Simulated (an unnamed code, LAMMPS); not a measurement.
# An extra electron or hole in glassy 75SrO-25TiO2 (mol %) (63 atoms), part 2 of 4

Aim: add and remove one electron in glassy 75SrO-25TiO2 (mol %) (63 atoms), with atoms held and relaxed, and read trapping energy and localisation.

unnamed code; Kohn-Sham DFT, PBE, PAW (set soft_1), plane waves.

The cell: 21 Sr, 7 Ti and 35 O. The quench rate of 25 K/ps is orders of magnitude faster than experiment. The starting topology of bonds comes from the classical model. Sampling is at Γ alone, for a cell whose shortest periodic width is 10 Å.

So far. Step 2 (Single point at the start): The r.m.s. force at the start is 0.76 eV/Å. Step 3 (Relaxation): The relaxation converged after 25 steps, 6.28 eV below its start, with a largest force component of 0.048 eV/Å.

## (4) Single point at the relaxed geometry

The electronic structure is read at the final geometry, in a run of its own.

Contents of input.yaml:

```yaml
crystal:
  lattice:
    - [9.9912, 0.0, 0.0]
    - [0.0, 9.9912, 0.0]
    - [0.0, 0.0, 9.9912]
  atoms:
    - { symbol: Sr, position: [0.56887, 0.09532, 0.32141] }
    - { symbol: Sr, position: [0.83187, 0.78912, 0.71168] }
    - { symbol: Sr, position: [0.00831, 0.09984, 0.78081] }
    - { symbol: Sr, position: [0.92867, 0.22782, 0.47341] }
    - { symbol: Sr, position: [0.89467, 0.33413, 0.17862] }
    - { symbol: Sr, position: [0.50903, 0.78187, 0.54775] }
    [... 51 atom lines left out ...]
    - { symbol: O, position: [0.17275, 0.15349, 0.50958] }
    - { symbol: O, position: [0.8841, 0.79236, 0.17105] }
    - { symbol: O, position: [0.99818, 0.54034, 0.0899] }
    - { symbol: O, position: [0.85685, 0.07313, 0.27844] }
    - { symbol: O, position: [0.11869, 0.65111, 0.82462] }
    - { symbol: O, position: [0.15821, 0.30816, 0.8161] }
kpoints:
  mp_grid: { grid: [1, 1, 1] }
hamiltonian:
  xc: pbe
  pseudopotentials: { kind: paw, paw: { folder: soft_1 } }
scf:
  occupations: { method: gaussian, width: 0.05 }
output:
  forces: true
  stress: true
  populations: intrinsic
  dos:
    method: { smearing: { sigma: 0.08 } }
    de: 0.1
    projected: { site_lists: { O: [O], Sr: [Sr], Ti: [Ti] } }
  eigenvalues: true
  write_density: true
  write_potential: true
  volumetric_format: npy
```

Run with:

```sh
$ dft run input.yaml --threads 4 --pin off --max-ram 8192MiB --backend cpu --events-out ev --progress --plain --runs-dir out
```

Numbers of over 12 decimals in the logs are rounded to 6 here.

The program printed:

```text
[...]
Crystal: 63 atoms, lattice volume = 997.362 Å³
Basis set: ecut = 420 eV, 19549 PW (Γ), exchange–correlation on 144×144×144 points (8 copies of the dense FFT grid, shifted against one another)
Bands: 315, of which v1, the nominal top of the filled ones, is band 252 counted from 1 (251 counted from 0)
Symmetry: 1 space group operations
[...]
k-points: 1
[...]
SCF iter   1: F=—  HF=-111894.673103 eV  |F-HF|=—  |Δ(HF+E_count)|=         —  Δρ=6.51e-2  dr2=7.77e1  ethr=3.10e-3  ⟨swp⟩=9.0  Hψ=1749  notcnv=0  defer=22
[...]
SCF iter  12: F=-111876.824552 eV  HF=-111876.824552 eV  |F-HF|=1.56e-9  |Δ(HF+E_count)|=   4.44e-8  Δρ=1.20e-6  dr2=1.51e-8  ethr=1.98e-11  ⟨swp⟩=10.0  Hψ=2056  notcnv=0
SCF 1 converged in 12 iterations: F = -111876.824552 eV  dr2 = 1.51e-8
[...]
SCF converged after 12 iterations
Free energy (F): -111876.824552 eV
[...]
Internal energy: -111876.824552 eV  (E = F + TS)
E sigma→0 (E₀):  -111876.824552 eV
Fermi energy:    9.339860 eV
[...]
--- Forces (eV/Å), atoms counted from 1 ---
  atom   1  Sr     0.01002488     0.00439674     0.02171534
  atom   2  Sr     0.00166084     0.00361517    -0.00677119
  atom   3  Sr    -0.01167953     0.01681179    -0.00751872
  atom   4  Sr    -0.00626360     0.01477241    -0.00169663
  atom   5  Sr    -0.00728558     0.01218122     0.00740520
  atom   6  Sr     0.01843175    -0.00155866    -0.00365689
  atom   7  Sr     0.00545171    -0.00128837    -0.00103067
  atom   8  Sr    -0.01189927    -0.00785135    -0.00552702
  atom   9  Sr     0.01757903    -0.02227951     0.00548501
  atom  10  Sr    -0.00335378    -0.01156796     0.00782294
  atom  11  Sr    -0.00632170     0.00576324    -0.01876283
  atom  12  Sr     0.01430829    -0.00044609     0.01776795
  atom  13  Sr    -0.00289842     0.02537147     0.01382134
  atom  14  Sr    -0.00509878    -0.00511744     0.00982902
[...]
atom  62  O      0.00652356     0.01166214     0.00680829
  atom  63  O     -0.01044514     0.01238775     0.00051114
  max |Σ_I F_I| component: 6.01e-5 eV/Å
--- Stress (GPa, compression-positive) ---
        0.412377       0.545391      -0.376276
        0.545391       1.129560      -0.713414
       -0.376276      -0.713414       2.510093
  P = ⅓ Tr σ = 1.3507 GPa (13.507 kbar)
--- Band table (eV) ---
[...]
--- intrinsic populations: 63 sites ---
  site symbol       q [e]
     0     Sr      8.2912
     1     Sr      8.2908
     2     Sr      8.3111
[...]
62      O      7.6450
  spilling = -0.000000 (of n_electrons = 504.000000)
```

The job ended after 15 s (4 threads of Arm Neoverse V2, shared host; peak memory 1.3 GiB; 55 s of CPU time).

The run gave:

```yaml
free_energy: -111876.8246 eV
free_energy_per_atom: -1775.8226 eV/atom
scf_cycles: 12
pressure: 1.351 GPa
r_m_s_force_component: 0.01173 eV/Å
longest_force: 0.05512 eV/Å
fermi_energy: 9.34 eV
spacing_of_highest_filled_and_lowest_empty_level: 2.801 eV
```

Intrinsic-atomic-orbital charges by element and coordination:

| element | coordination | atoms | mean charge (e) | spread | least | most |
| --- | --- | --- | --- | --- | --- | --- |
| O | all | 35 | -1.26 | 0.209 | -1.69 | -0.916 |
| O | 3 | 2 | -0.917 | 0.0013 | -0.918 | -0.916 |
| O | 4 | 8 | -1.24 | 0.181 | -1.69 | -1.06 |
| O | 5 | 18 | -1.29 | 0.214 | -1.67 | -1.04 |
| O | 6 | 7 | -1.30 | 0.163 | -1.65 | -1.10 |
| Sr | all | 21 | 1.70 | 0.0095 | 1.68 | 1.72 |
| Sr | 5 | 2 | 1.70 | 0.0058 | 1.70 | 1.71 |
| Sr | 6 | 12 | 1.70 | 0.0101 | 1.68 | 1.72 |
| Sr | 7 | 4 | 1.70 | 0.0111 | 1.68 | 1.71 |
| Sr | 8 | 3 | 1.70 | 0.0057 | 1.69 | 1.71 |
| Ti | all | 7 | 1.18 | 0.0286 | 1.13 | 1.22 |
| Ti | 4 | 1 | 1.13 | 0 | 1.13 | 1.13 |
| Ti | 5 | 4 | 1.19 | 0.012 | 1.18 | 1.21 |
| Ti | 6 | 2 | 1.20 | 0.0271 | 1.17 | 1.22 |

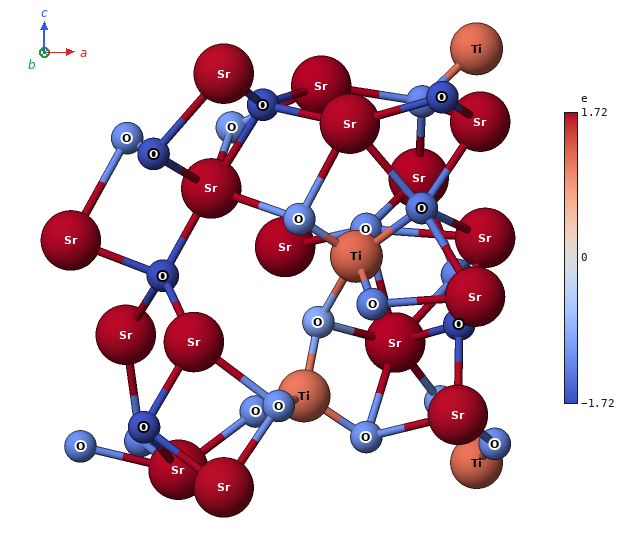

Atoms coloured by intrinsic-atomic-orbital charge. Drawn is a slice 6 Å thick, seen along the normal of the ac plane.

States in the cell by windows of 1 eV, zero at the Fermi level; the larger projections on atomic orbitals stand beside the total:

| from (eV) | to (eV) | total | O p | Ti d | O s | Sr p |
| --- | --- | --- | --- | --- | --- | --- |
| -18 | -17 | 25.4 | 0.2 | 0.5 | 13.9 | 9.8 |
| -17 | -16 | 83.1 | 1.3 | 0.4 | 7.8 | 73.1 |
| -16 | -15 | 33.4 | 0.4 | 0.2 | 9.3 | 23.1 |
| -15 | -14 | 6.6 | 0.0 | 0.0 | 3.2 | 3.3 |
| -14 | -6 | 0.0 | 0.0 | 0.0 | 0.0 | 0.0 |
| -6 | -5 | 13.0 | 9.6 | 2.2 | 0.1 | 0.1 |
| -5 | -4 | 61.8 | 47.9 | 8.9 | 0.5 | 0.7 |
| -4 | -3 | 53.2 | 46.5 | 2.7 | 0.3 | 0.5 |
| -3 | -2 | 64.6 | 59.3 | 0.8 | 0.1 | 0.7 |
| -2 | -1 | 17.5 | 16.3 | 0.1 | 0.0 | 0.2 |
| -1 | 1 | 0.0 | 0.0 | 0.0 | 0.0 | 0.0 |
| 1 | 2 | 20.8 | 2.9 | 14.0 | 0.4 | 0.0 |
| 2 | 3 | 33.2 | 5.1 | 19.0 | 0.6 | 0.1 |
| 3 | 4 | 37.1 | 4.1 | 9.0 | 1.0 | 0.1 |

The curve was stored every 0.10 eV, coarse against its broadening of 0.08 eV, so these counts are rough.

Between -26 and -18 eV lie 47 more states.

The stored curve holds about 406 of the 504 electrons; the rest, give or take the few that broadening carries across the Fermi level, lie in deeper levels below its range.

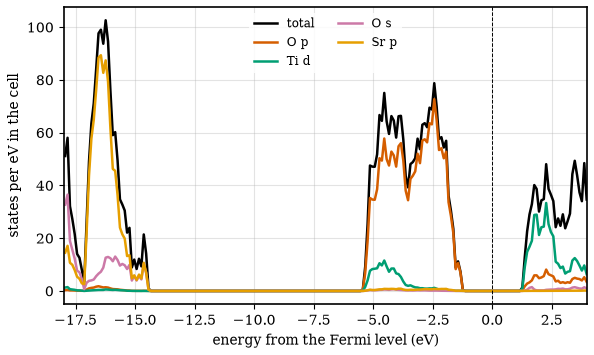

Total and projected density of states, with the broadening of the input.

The levels nearest the highest filled one (over half full), pooled over k-points and spins:

| level less the highest filled one (eV) | occupation |
| --- | --- |
| -0.490 | 2 |
| -0.416 | 2 |
| -0.332 | 2 |
| -0.291 | 2 |
| -0.204 | 2 |
| 0 | 2 |
| 2.80 | 0 |
| 2.89 | 0 |
| 2.97 | 0 |
| 3.03 | 0 |
| 3.08 | 0 |
| 3.18 | 0 |

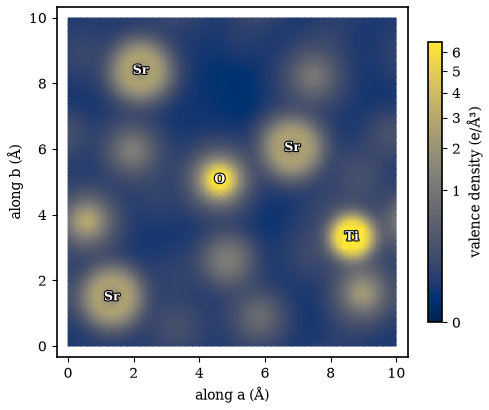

Valence density in the ab plane at fractional z = 0.033, with atoms of Sr and Ti and O within 0.2 Å of it. It is the smooth field of the valence electrons, not physical close to the nuclei. The map starts off the cell's origin, so that atoms lie inside it. The colour scale is stretched toward low values.

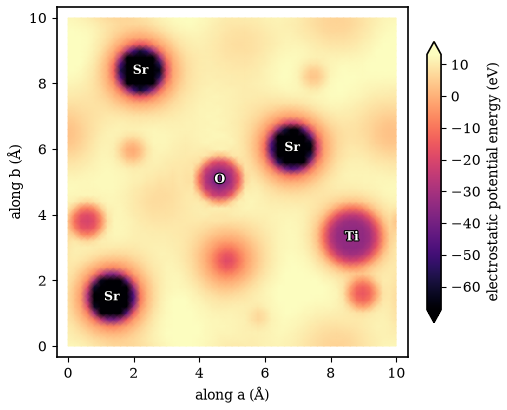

Electrostatic potential energy in the ab plane at fractional z = 0.033, with atoms of Sr and Ti and O within 0.2 Å of it. With pseudopotentials it is smooth inside the atoms' cores, unlike the true potential. The map starts off the cell's origin, so that atoms lie inside it.

The highest filled and lowest empty levels differ by 2.80 eV (at Γ alone); a semilocal functional tends to put such gaps too low. In a disordered cell it changes from sample to sample, and tail or defect levels can set it. Mean intrinsic-atomic-orbital charges: O -1.26, Sr +1.70, Ti +1.18 e. The largest share in the top eV of filled states is O p (97 % of the projected weight), and in the lowest eV of empty states Ti d (74 % of the projected weight).

## (5) An extra electron, atoms held

The electron count changes by one with the atoms held: a vertical process, on a uniform background, with spin and a narrow Fermi–Dirac smearing. Its energy against the neutral cell hangs on the program's zero of potential.

Contents of input.yaml:

```yaml
crystal:
  lattice:
    - [9.9912, 0.0, 0.0]
    - [0.0, 9.9912, 0.0]
    - [0.0, 0.0, 9.9912]
  atoms:
    [... the 63 atom lines of step 4 ...]
total_charge: -1
kpoints:
  mp_grid: { grid: [1, 1, 1] }
hamiltonian:
  xc: pbe
  pseudopotentials: { kind: paw, paw: { folder: soft_1 } }
scf:
  occupations: { method: fermi_dirac, width: 0.01 }
  lower_state_search: "off"
output:
  forces: true
  stress: true
  populations: true
  dos:
    method: { smearing: { sigma: 0.15 } }
    de: 0.1
    projected: { site_lists: { O: [O], Sr: [Sr], Ti: [Ti] } }
  eigenvalues: true
  write_density: true
  write_potential: true
  volumetric_format: npy
magnetization:
  spin_polarized: true
  initial_magnetization: 1
```

The program printed:

```text
[...]
Crystal: 63 atoms, lattice volume = 997.362 Å³
Basis set: ecut = 420 eV, 19549 PW (Γ), exchange–correlation on 144×144×144 points (8 copies of the dense FFT grid, shifted against one another)
Bands: 316, of which v1, the nominal top of the filled ones, is band 253 counted from 1 (252 counted from 0)
Symmetry: 1 space group operations
[...]
k-points: 1
[...]
Starting moments: Σ|m| = 1 μB on 63 of 63 sites
[...]
SCF iter   1: F=—  HF=-111885.628437 eV  |F-HF|=—  |Δ(HF+E_count)|=         —  Δρ=3.48e-2 (↑3.48e-2 ↓3.40e-2)  dr2=9.26e1  dr2_m=4.72e-2  M=1.000 μB ∫|m|=1.041 μB  β_m=1.00  ethr=3.10e-3  ⟨swp⟩=11.0  Hψ=3550  notcnv=0  defer=46
[...]
spin=Collinear: Resta preconditioning applied to the charge; magnetization (m = ρ↑ − ρ↓) channel mixes plain (no charge-response kernel on spin).
SCF iter   2: F=—  HF=-111871.907668 eV  |F-HF|=—  |Δ(HF+E_count)|=         —  Δρ=1.80e-2 (↑1.78e-2 ↓1.80e-2)  dr2=2.91e1  dr2_m=4.07e-3  M=1.000 μB ∫|m|=1.065 μB  β_m=0.30  ethr=3.10e-3  ⟨swp⟩=3.0  Hψ=968  notcnv=0  defer=116
[...]
SCF iter  11: F=—  HF=-111866.002917 eV  |F-HF|=—  |Δ(HF+E_count)|=   1.33e-3  Δρ=1.60e-3 (↑1.60e-3 ↓4.35e-4)  dr2=6.22e-2  dr2_m=5.36e-3  M=1.000 μB ∫|m|=1.091 μB  β_m=0.30  ethr=2.68e-5  ⟨swp⟩=5.5  Hψ=801  notcnv=0  defer=102
[...]
spin-set hold released at iteration 11 (site moments contracting): the magnetisation degrees of freedom join the quasi-Newton model from the next iteration; the mixer history was flushed
SCF iter  12: F=—  HF=-111866.009117 eV  |F-HF|=—  |Δ(HF+E_count)|=   6.20e-3  Δρ=3.60e-3 (↑3.60e-3 ↓4.15e-4)  dr2=3.25e-1  dr2_m=2.55e-2  M=1.000 μB ∫|m|=1.089 μB  β_m=0.15  ethr=1.23e-5  ⟨swp⟩=5.5  Hψ=1126  notcnv=0  defer=102  recentre
[...]
SCF iter  27: F=-111866.008259 eV  HF=-111866.008259 eV  |F-HF|=5.82e-10  |Δ(HF+E_count)|=   1.22e-9  Δρ=3.51e-7 (↑3.51e-7 ↓2.06e-7)  dr2=4.41e-9  dr2_m=2.04e-10  M=1.000 μB ∫|m|=1.114 μB  ethr=8.49e-12  ⟨swp⟩=6.5  Hψ=3387  notcnv=0
SCF 1 converged in 27 iterations: F = -111866.008259 eV  dr2 = 4.41e-9
[...]
SCF converged after 27 iterations
Magnetization: 1.0000 μB (253.0000 up, 252.0000 down)
Absolute magnetization: 1.1166 μB (∫|ρ↑−ρ↓|, with the PAW one-centre terms)
[...]
Per-site moments (μB) at R_I (Å): [(0.00704387, 0.968313), (0.00204795, 0.980360), (0.00212903, 1.016904), (0.00271223, 0.997286), (0.00173531, 0.988572), [...]
Free energy (F): -111866.008259 eV
[...]
Internal energy: -111865.998264 eV  (E = F + TS)
E sigma→0 (E₀):  -111866.003262 eV
Entropy (-TS):   -0.009995 eV (-0.159 meV/atom)
Fermi energy:    10.802778 eV
[...]
--- Forces (eV/Å), atoms counted from 1 ---
  atom   1  Sr     0.03628227     0.01408925    -0.12465365
  atom   2  Sr     0.00795420     0.07953229     0.01004046
  atom   3  Sr    -0.01514159    -0.09420119     0.00188259
  atom   4  Sr    -0.02135860    -0.10869965    -0.00511247
  atom   5  Sr    -0.09214157    -0.07388987    -0.02282820
  atom   6  Sr     0.01418633     0.02313565     0.03468935
  atom   7  Sr    -0.21238914     0.12411363    -0.00046852
  atom   8  Sr    -0.01077970     0.00308700    -0.02034869
  atom   9  Sr     0.05851270     0.05579485     0.04855224
  atom  10  Sr    -0.04710237     0.08493234    -0.00437041
  atom  11  Sr    -0.02324461    -0.07845578     0.03388901
  atom  12  Sr     0.06048808     0.04350264     0.01917302
  atom  13  Sr     0.15292448    -0.07577098     0.02117199
  atom  14  Sr    -0.00956657    -0.04024000    -0.02956083
[...]
atom  62  O     -0.16613068    -0.36329453     0.00904166
  atom  63  O     -0.03468568     0.02020586     0.01613443
  max |Σ_I F_I| component: 1.68e-5 eV/Å
--- Stress (GPa, compression-positive) ---
       -0.041992       0.529491      -0.423493
        0.529491       0.659470      -0.687362
       -0.423493      -0.687362       2.115071
  P = ⅓ Tr σ = 0.9108 GPa (9.108 kbar)
--- Band table (eV) ---
[...]
--- Löwdin populations: 63 sites ---
  site symbol       q [e]    m [muB]
     0     Sr      8.3369     0.0536
     1     Sr      8.2963     0.0079
     2     Sr      8.3199     0.0150
[...]
62      O      7.3283     0.0014
  spilling = 0.013994 (of n_electrons = 505.000000)
```

The job ended after 41 s (4 threads; peak memory 2 GiB; 2.7 min of CPU time).

An extra electron, atoms held: the energy stands 10.8 eV above that of the reference, with a moment of 1.00 μB.

The levels nearest the highest filled one (over half full), pooled over k-points and spins:

| level less the highest filled one (eV) | occupation |
| --- | --- |
| -3.12 | 1 |
| -2.93 | 1 |
| -2.93 | 1 |
| 0 | 0.801 |
| 0.0278 | 0.199 |
| 0.106 | 0 |
| 0.160 | 0 |
| 0.177 | 0 |

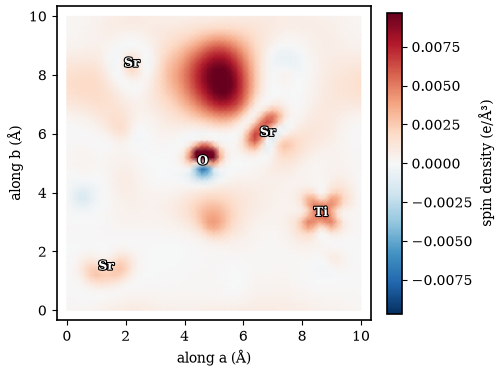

Spin density in the ab plane at fractional z = 0.033, with atoms of Sr and Ti and O within 0.2 Å of it. The map starts off the cell's origin, so that atoms lie inside it.

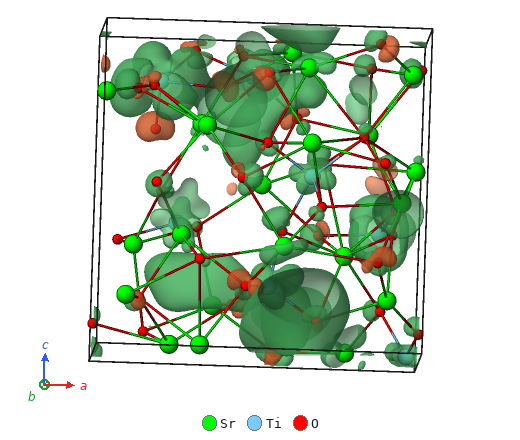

Surfaces of spin density = ±0.003 e/Å³, which hold about 50 % of the integral of its size. The two colours are the two signs.

(Part 2 of 4 ends here.)

[Logs are printed without paths, hosts, clocks, repeated set-up lines and the standing remarks that a program may print on its own settings, such as how far it seeks lower states.]

[Hosts, paths, dates, database ids (printed as entryN), source tags and the programs' standing remarks are cut or masked in the printed files.]
